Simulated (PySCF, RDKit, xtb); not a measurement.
# CaSiH4O: a search for the lowest isomer, part 2 of 4

Given the formula CaSiH4O and nothing else, which arrangement of the atoms is the most stable in the gas at 298.15 K, and what are its properties?

xtb, the unnamed code and PySCF; isolated molecules. The steps go on from the part before.

## 5. Refinement at PBE0-D3(BJ)/def2-SVP

3 candidates are relaxed at PBE0-D3(BJ)/def2-SVP (chosen among the lowest in one piece). The first, c713a:

Input file run.py:

```python
from pyscf import gto, dft
from pyscf.geomopt.geometric_solver import kernel as optimise

mol = gto.M(
    atom=[
    ('Ca', (-1.312738, -2.215871, 0.046610)),
    ('O', (-0.584332, -3.568333, 1.399284)),
    ('Si', (0.287109, -2.581500, 2.210447)),
    ('H', (-0.152828, -2.237478, 3.558890)),
    ('H', (-0.104149, -0.961487, 1.224094)),
    ('H', (1.736272, -2.685136, 2.067362)),
    ('H', (-2.321257, -2.052335, -1.333229)),
],
    basis='def2-svp',
    max_memory=3720,
    charge=0,
    verbose=3,
    spin=0,
)

mf = dft.RKS(mol)
mf.xc = 'pbe0'
mf = mf.density_fit(auxbasis='def2-universal-jkfit')
mf.grids.level = 3
mf.disp = 'd3bj'
mf.max_cycle = 100
mf.conv_tol = 1e-09
converged, mol_eq = optimise(mf, maxsteps=120, convergence_set='GAU')
print('converged:', converged)
print(mol_eq.tostring())

mf.reset(mol_eq)
mol = mol_eq
mf.kernel()
if not mf.converged:
    mf = mf.newton().run(mf.mo_coeff, mf.mo_occ)
etot = mf.e_tot
print(f'total energy: {etot:.8f} hartree')
```

Run with:

```sh
$ OMP_NUM_THREADS=2 python run.py
```

Log:

```text
#|     Arguments passed to driver run_optimizer():      |#
convergence_set           GAU
maxiter                   120
----------------------------------------------------------
Custom engine selected.
Bonds will be generated from interatomic distances less than 1.20 times sum of covalent radii
21 internal coordinates being used (instead of 21 Cartesians)
Internal coordinate system (atoms numbered from 1):
Distance 1-2
Distance 1-3
Distance 1-5
Distance 1-7
Distance 2-3
Distance 3-4
Distance 3-6
Angle 2-1-7
Angle 5-1-7
Angle 1-2-3
Angle 1-3-2
Angle 1-3-6
Angle 2-3-4
Angle 2-3-6
Angle 4-3-6
LinearAngleX 3-1-7
LinearAngleY 3-1-7
Out-of-Plane 1-2-3-5
Out-of-Plane 1-2-3-7
Out-of-Plane 1-2-5-7
Out-of-Plane 1-3-5-7
Out-of-Plane 3-1-4-6
Dihedral 5-1-2-3
Dihedral 7-1-2-3
Dihedral 2-1-3-4
Dihedral 2-1-3-6
Dihedral 5-1-3-2
Dihedral 5-1-3-4
Dihedral 5-1-3-6
Dihedral 1-2-3-4
Dihedral 1-2-3-6
Translation-X 1-7
Translation-Y 1-7
Translation-Z 1-7
Rotation-A 1-7
Rotation-B 1-7
Rotation-C 1-7
> ===== Optimization Info: ====
> Job type: Energy minimization
> Maximum number of optimization cycles: 120
> Initial / maximum trust radius (Angstrom): 0.100 / 0.300
> Convergence Criteria:
> Will converge when all 5 criteria are reached:
>  |Delta-E| < 1.00e-06
>  RMS-Grad  < 3.00e-04
>  Max-Grad  < 4.50e-04
>  RMS-Disp  < 1.20e-03
>  Max-Disp  < 1.80e-03
> === End Optimization Info ===

Geometry optimization cycle 1
Cartesian coordinates (Angstrom)
 Atom        New coordinates             dX        dY        dZ
  Ca  -1.312738  -2.215871   0.046610    0.000000  0.000000  0.000000
   O  -0.584332  -3.568333   1.399284    0.000000  0.000000  0.000000
  Si   0.287109  -2.581500   2.210447    0.000000  0.000000 -0.000000
   H  -0.152828  -2.237478   3.558890    0.000000  0.000000  0.000000
   H  -0.104149  -0.961487   1.224094    0.000000  0.000000 -0.000000
   H   1.736272  -2.685136   2.067362    0.000000  0.000000  0.000000
   H  -2.321257  -2.052335  -1.333229    0.000000  0.000000  0.000000

WARN: Mole.unit (angstrom) is changed to Bohr

converged SCF energy = -1044.0908029321
--------------- DFRKS_Scanner gradients ---------------
         x                y                z
0 Ca    -0.0051757343    -0.0070694860    -0.0058582166
1 O     0.0167804106     0.0408775494     0.0089620902
2 Si    -0.0224899011    -0.0508341264    -0.0131202033
3 H     0.0011220823    -0.0040161273    -0.0114373150
4 H    -0.0155897991     0.0264450523    -0.0279268288
5 H    -0.0120212416    -0.0009099170    -0.0011389646
6 H     0.0372888214    -0.0045221711     0.0505816022
----------------------------------------------
cycle 1: E = -1044.09080293  dE = -1044.09  norm(grad) = 0.106736
Step    0 : Gradient = 4.034e-02/6.300e-02 (rms/max) Energy = -1044.0908029321
Hessian Eigenvalues: 2.62126e-02 3.14378e-02 4.17996e-02 ... 1.87447e-01 1.87714e-01 5.93160e-01

Geometry optimization cycle 2
Cartesian coordinates (Angstrom)
 Atom        New coordinates             dX        dY        dZ
  Ca  -1.329779  -2.225142   0.027652   -0.017041 -0.009271 -0.018958
   O  -0.584604  -3.558350   1.396496   -0.000272  0.009983 -0.002788
  Si   0.283181  -2.534478   2.191480   -0.003928  0.047022 -0.018967
   H  -0.155797  -2.171664   3.539241   -0.002969  0.065814 -0.019649
   H  -0.061650  -1.179068   1.343144    0.042499 -0.217581  0.119050
   H   1.736718  -2.620817   2.044899    0.000446  0.064319 -0.022463
   H  -2.339794  -2.012552  -1.369598   -0.018537  0.039783 -0.036369
converged SCF energy = -1044.1115732237
--------------- DFRKS_Scanner gradients ---------------
         x                y                z
0 Ca    -0.0068837475    -0.0033198058    -0.0091093439
1 O     0.0150182565     0.0398538243     0.0070957594
2 Si    -0.0194259830    -0.0344872615    -0.0141145536
3 H    -0.0000238872    -0.0015918649    -0.0120466621
4 H    -0.0107616939     0.0039000906    -0.0150172566
5 H    -0.0117324784     0.0011909410    -0.0029295107
6 H     0.0337264152    -0.0055581227     0.0462150845
----------------------------------------------
cycle 2: E = -1044.11157322  dE = -0.0207703  norm(grad) = 0.0879069
Step    1 : Displace = 1.065e-01/2.516e-01 (rms/max) Trust = 1.000e-01 (=) Grad = 3.323e-02/5.748e-02 (rms/max) E (change) = -1044.1115732237 (-2.077e-02) Quality = 0.817
Hessian Eigenvalues: 2.62126e-02 3.14127e-02 4.17789e-02 ... 1.87517e-01 5.12329e-01 1.19185e+00

Geometry optimization cycle 3
Cartesian coordinates (Angstrom)
 Atom        New coordinates             dX        dY        dZ
  Ca  -1.365374  -2.227808  -0.023362   -0.035595 -0.002666 -0.051014
   O  -0.581417  -3.576532   1.420867    0.003188 -0.018182  0.024372
  Si   0.305504  -2.488826   2.221309    0.022323  0.045652  0.029830
   H  -0.080571  -2.164478   3.630756    0.075226  0.007186  0.091516
   H  -0.002821  -1.253713   1.447049    0.058829 -0.074645  0.103905
   H   1.793635  -2.603429   2.101993    0.056918  0.017389  0.057094
[... 1 line left out ...]
converged SCF energy = -1044.13352275995
[... 24 lines left out ...]
converged SCF energy = -1044.13022149429
[... 24 lines left out ...]
converged SCF energy = -1044.13702946776
[... 24 lines left out ...]
converged SCF energy = -1044.13797378988
[... 24 lines left out ...]
converged SCF energy = -1044.13866539367
[... 24 lines left out ...]
converged SCF energy = -1044.13936182609
[... 24 lines left out ...]
converged SCF energy = -1044.13968776878
[... 24 lines left out ...]
converged SCF energy = -1044.13999422442
[... 24 lines left out ...]
converged SCF energy = -1044.14049162111
[... 25 lines left out ...]
converged SCF energy = -1044.13676232246
[... 25 lines left out ...]
converged SCF energy = -1044.13968208191
[... 25 lines left out ...]
converged SCF energy = -1044.14032021986
[... 25 lines left out ...]
converged SCF energy = -1044.14046165005
[... 25 lines left out ...]
converged SCF energy = -1044.1404901667
[... 24 lines left out ...]
converged SCF energy = -1044.14049932336
[... 24 lines left out ...]
converged SCF energy = -1044.14051581317
[... 24 lines left out ...]
converged SCF energy = -1044.14053353096
[... 24 lines left out ...]
converged SCF energy = -1044.14055503825
[... 24 lines left out ...]
converged SCF energy = -1044.14058219021
[... 24 lines left out ...]
converged SCF energy = -1044.14061873869
[... 24 lines left out ...]
converged SCF energy = -1044.14066974862
[... 24 lines left out ...]
converged SCF energy = -1044.14074148736
[... 24 lines left out ...]
converged SCF energy = -1044.1408442853
[... 24 lines left out ...]
converged SCF energy = -1044.14099333289
[... 24 lines left out ...]
converged SCF energy = -1044.14121399792
[... 24 lines left out ...]
converged SCF energy = -1044.14154522919
[... 24 lines left out ...]
converged SCF energy = -1044.14201511029
[... 24 lines left out ...]
converged SCF energy = -1044.13536315957
[... 14 lines left out ...]
Inverse iteration for Cartesians failed
Warning: OutOfPlane atoms are the same, ordering is different
Warning: OutOfPlane atoms are the same, ordering is different
[... 1 line left out ...]
Warning: OutOfPlane atoms are the same, ordering is different
Warning: OutOfPlane atoms are the same, ordering is different
Warning: OutOfPlane atoms are the same, ordering is different
Warning: OutOfPlane atoms are the same, ordering is different
[... 44 lines left out ...]
converged SCF energy = -1044.1432162643
[... 13 lines left out ...]
Inverse iteration for Cartesians failed
[... 31 lines left out ...]
converged SCF energy = -1044.14402931518
[... 24 lines left out ...]
converged SCF energy = -1044.14663570391
[... 24 lines left out ...]
converged SCF energy = -1044.14781671755
[... 12 lines left out ...]
Failed inverse iteration - checking coordinate system
[... 27 lines left out ...]
converged SCF energy = -1044.1482738724
[... 24 lines left out ...]
converged SCF energy = -1044.14848566948
[... 24 lines left out ...]
converged SCF energy = -1044.14858602114
[... 24 lines left out ...]
converged SCF energy = -1044.14867941948
[... 5 lines left out ...]
3 H    -0.0002361309    -0.0007372143    -0.0004472877
4 H     0.0003173848     0.0000841484    -0.0001827328
5 H    -0.0000656472    -0.0002613771     0.0005381986
6 H     0.0001918544    -0.0000179928     0.0002664255
----------------------------------------------
cycle 38: E = -1044.14867942  dE = -9.33983e-05  norm(grad) = 0.00387743
Step   37 : Displace = 4.706e-02/8.566e-02 (rms/max) Trust = 1.478e-01 (+) Grad = 1.466e-03/2.826e-03 (rms/max) E (change) = -1044.1486794195 (-9.340e-05) Quality = 1.320
Hessian Eigenvalues: 1.64187e-02 1.90623e-02 2.33926e-02 ... 1.95966e-01 2.42678e-01 5.83403e-01

Geometry optimization cycle 39
Cartesian coordinates (Angstrom)
 Atom        New coordinates             dX        dY        dZ
  Ca  -1.718636  -2.046354  -0.883522    0.000075 -0.039836  0.016656
   O  -0.495413  -2.069789   0.746458    0.001179 -0.048905  0.019243
  Si   0.471904  -2.178722   2.068059    0.008717 -0.007384  0.016311
   H  -0.265820  -2.739388   3.249984    0.026291  0.011576  0.036462
   H   1.011377  -0.835774   2.472845   -0.010663  0.010160 -0.013446
   H   1.656808  -3.070707   1.829444    0.021811  0.007923  0.023067
   H  -2.963555  -3.068024  -2.131992   -0.020228  0.045453 -0.044399
converged SCF energy = -1044.14873571616
--------------- DFRKS_Scanner gradients ---------------
         x                y                z
0 Ca    -0.0000501723    -0.0000137596    -0.0000698140
1 O    -0.0011531414    -0.0000501519    -0.0009995850
2 Si     0.0010250629     0.0005304552     0.0010087824
3 H    -0.0001659563    -0.0003710285    -0.0002694779
4 H     0.0001848037     0.0000440338    -0.0000876510
5 H     0.0000142970    -0.0001463861     0.0002302324
6 H     0.0000495461     0.0000128524     0.0000589340
----------------------------------------------
cycle 39: E = -1044.14873572  dE = -5.62967e-05  norm(grad) = 0.00224747
Step   38 : Displace = 4.227e-02/7.454e-02 (rms/max) Trust = 2.090e-01 (+) Grad = 8.495e-04/1.533e-03 (rms/max) E (change) = -1044.1487357162 (-5.630e-05) Quality = 1.179
Hessian Eigenvalues: 1.47553e-02 1.91206e-02 2.33930e-02 ... 1.90824e-01 2.42517e-01 5.37235e-01

Geometry optimization cycle 40
Cartesian coordinates (Angstrom)
 Atom        New coordinates             dX        dY        dZ
  Ca  -1.716411  -2.058589  -0.876187    0.002225 -0.012235  0.007335
   O  -0.493747  -2.086544   0.754686    0.001665 -0.016755  0.008228
  Si   0.474744  -2.182638   2.074459    0.002840 -0.003916  0.006400
   H  -0.254630  -2.733487   3.266074    0.011190  0.005901  0.016090
   H   1.006676  -0.833499   2.469478   -0.004701  0.002274 -0.003367
   H   1.664041  -3.068353   1.835485    0.007233  0.002354  0.006042
   H  -2.967109  -3.051809  -2.144126   -0.003554  0.016215 -0.012134
converged SCF energy = -1044.14874551333
--------------- DFRKS_Scanner gradients ---------------
         x                y                z
0 Ca     0.0000177883    -0.0000263936     0.0000422282
1 O    -0.0003246141    -0.0000179924    -0.0003278772
2 Si     0.0002189048     0.0000527043     0.0002568079
3 H    -0.0000582001    -0.0000528811    -0.0000694175
4 H     0.0000517635     0.0000616646    -0.0000108276
5 H     0.0000127463    -0.0000222894     0.0000128558
6 H    -0.0000049361     0.0000142039    -0.0000177402
----------------------------------------------
cycle 40: E = -1044.14874551  dE = -9.79718e-06  norm(grad) = 0.000592969
Step   39 : Displace = 1.431e-02/2.365e-02 (rms/max) Trust = 2.956e-01 (+) Grad = 2.241e-04/4.617e-04 (rms/max) E (change) = -1044.1487455133 (-9.797e-06) Quality = 0.961
Hessian Eigenvalues: 1.46880e-02 1.92871e-02 2.33892e-02 ... 1.90119e-01 2.42483e-01 5.04732e-01

Geometry optimization cycle 41
Cartesian coordinates (Angstrom)
 Atom        New coordinates             dX        dY        dZ
  Ca  -1.714890  -2.058325  -0.874387    0.001521  0.000264  0.001800
   O  -0.492513  -2.088346   0.757043    0.001235 -0.001803  0.002357
  Si   0.475737  -2.183530   2.076418    0.000993 -0.000893  0.001959
   H  -0.252112  -2.732786   3.269698    0.002517  0.000701  0.003625
   H   1.006645  -0.833931   2.470493   -0.000032 -0.000432  0.001015
   H   1.665338  -3.068529   1.836887    0.001296 -0.000176  0.001402
   H  -2.965756  -3.050652  -2.142954    0.001353  0.001157  0.001172
converged SCF energy = -1044.14874603371
--------------- DFRKS_Scanner gradients ---------------
         x                y                z
0 Ca    -0.0000184385    -0.0000049122    -0.0000108215
1 O    -0.0000259968    -0.0000118644    -0.0000389659
2 Si     0.0000228078     0.0000073393     0.0000343460
3 H    -0.0000196314     0.0000169904    -0.0000200769
4 H    -0.0000175502    -0.0000094756    -0.0000201576
5 H    -0.0000111116     0.0000111898    -0.0000287659
6 H    -0.0000146943     0.0000033633    -0.0000272196
----------------------------------------------
cycle 41: E = -1044.14874603  dE = -5.20378e-07  norm(grad) = 9.21707e-05
Step   40 : Displace = 1.404e-03/2.399e-03 (rms/max) Trust = 3.000e-01 (+) Grad = 3.484e-05/4.832e-05 (rms/max) E (change) = -1044.1487460337 (-5.204e-07) Quality = 0.673
Hessian Eigenvalues: 1.29567e-02 1.77857e-02 2.28771e-02 ... 1.96229e-01 2.42703e-01 5.33046e-01

Geometry optimization cycle 42
Cartesian coordinates (Angstrom)
 Atom        New coordinates             dX        dY        dZ
  Ca  -1.712573  -2.056956  -0.871932    0.002317  0.001370  0.002456
   O  -0.490625  -2.088979   0.759818    0.001888 -0.000633  0.002775
  Si   0.477323  -2.184347   2.078961    0.001586 -0.000817  0.002542
   H  -0.249782  -2.733010   3.272988    0.002331 -0.000225  0.003290
   H   1.008011  -0.834670   2.473028    0.001366 -0.000738  0.002535
   H   1.666914  -3.069211   1.839090    0.001576 -0.000682  0.002202
   H  -2.963177  -3.050839  -2.139343    0.002579 -0.000188  0.003611
converged SCF energy = -1044.14874613415
--------------- DFRKS_Scanner gradients ---------------
         x                y                z
0 Ca    -0.0000218049     0.0000126522    -0.0000206869
1 O     0.0001411648    -0.0000125297     0.0001277123
2 Si    -0.0001303954    -0.0000299577    -0.0001467401
3 H     0.0000072195     0.0000478173     0.0000132851
4 H    -0.0000437303    -0.0000209293    -0.0000162612
5 H    -0.0000209998     0.0000227016    -0.0000426084
6 H    -0.0000147348    -0.0000032155    -0.0000250583
----------------------------------------------
cycle 42: E = -1044.14874613  dE = -1.00439e-07  norm(grad) = 0.000292658
Step   41 : Displace = 8.996e-04/1.422e-03 (rms/max) Trust = 3.000e-01 (=) Grad = 1.106e-04/1.986e-04 (rms/max) E (change) = -1044.1487461342 (-1.004e-07) Quality = 0.206
Hessian Eigenvalues: 1.29567e-02 1.77857e-02 2.28771e-02 ... 1.96229e-01 2.42703e-01 5.33046e-01
Converged! =D

converged: True
Ca         -1.71257262       -2.05695555       -0.87193157
O          -0.49062482       -2.08897898        0.75981781
Si          0.47732332       -2.18434697        2.07896068
H          -0.24978158       -2.73301015        3.27298813
H           1.00801073       -0.83466960        2.47302818
H           1.66691370       -3.06921087        1.83908982
H          -2.96317733       -3.05083928       -2.13934295
converged SCF energy = -1044.14874613415
total energy: -1044.14874613 hartree
```

Run time: 2 min. Hardware: 2 threads of Intel Xeon at 2.60GHz (Ice Lake), shared host; peak memory 0.79 GiB.

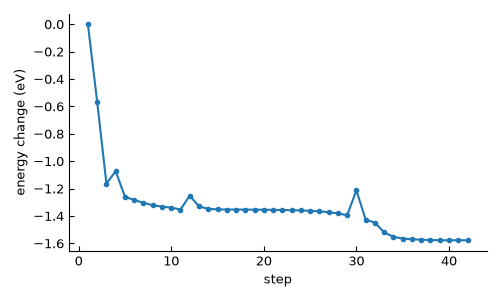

Energy along the run, all evaluated steps.

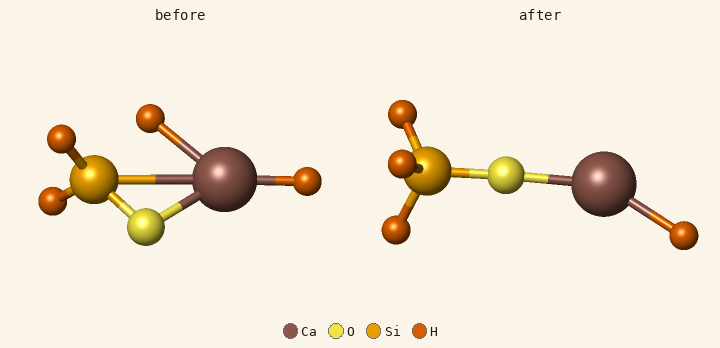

Before and after, at one scale.

After the run. Bond lengths: Ca1–O2 2.039 Å, O2–Si3 1.639 Å, Si3–H4 1.502 Å, Si3–H5 1.503 Å, Si3–H6 1.502 Å, Ca1–H7 2.039 Å. Angles: Ca1–O2–Si3 177.5°, O2–Ca1–H7 149.0°, O2–Si3–H4 112.0°, O2–Si3–H5 111.6°, O2–Si3–H6 111.9°, H4–Si3–H5 106.9°, H4–Si3–H6 107.2°, H5–Si3–H6 106.9°.

(Part 2 of 4 ends here.)
